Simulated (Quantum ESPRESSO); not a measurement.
# BP: electron bands

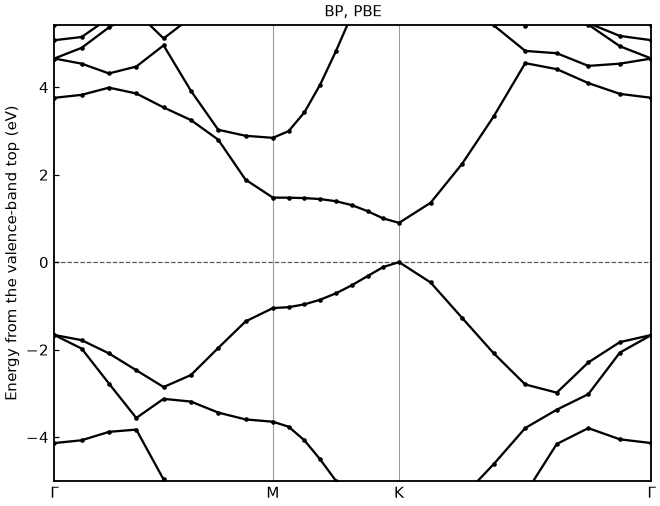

A single layer of BP with a hexagonal cell, flat, with a = 3.213 Å in the plane. The plot shows bands computed with PBE in Quantum ESPRESSO (a plane-wave cutoff of 925 eV). Dots are the computed points. Zero is the top of the valence band.

Both band edges lie at K on this path. The smallest gap on the path, 0.90 eV, is a vertical one to within 0.01 eV. Gaps from PBE tend to fall short of measured ones, often by a third or more.

| point | highest filled (eV) | lowest empty (eV) | difference (eV) |
| --- | --- | --- | --- |
| Γ | −1.67 | 3.76 | 5.42 |
| M | −1.05 | 1.48 | 2.53 |
| K | 0.00 | 0.90 | 0.90 |

Wall times in the study that this comes from, which may hold more runs than are used here (Quantum ESPRESSO's pw.x, PBE, BP, 2 atoms, cutoff 68 Ry), all on 4 MPI ranks of Arm Neoverse V1, shared host:

| run | k-mesh | wall time |
| --- | --- | --- |
| SCF | 12×12×1 | 6.7 s |
| bands at fixed density | – | 4.4 s |

Each time is that of one step. Some steps read the files of earlier runs, which need not all be listed here.

[This study's Quantum ESPRESSO runs used version 7.5.]
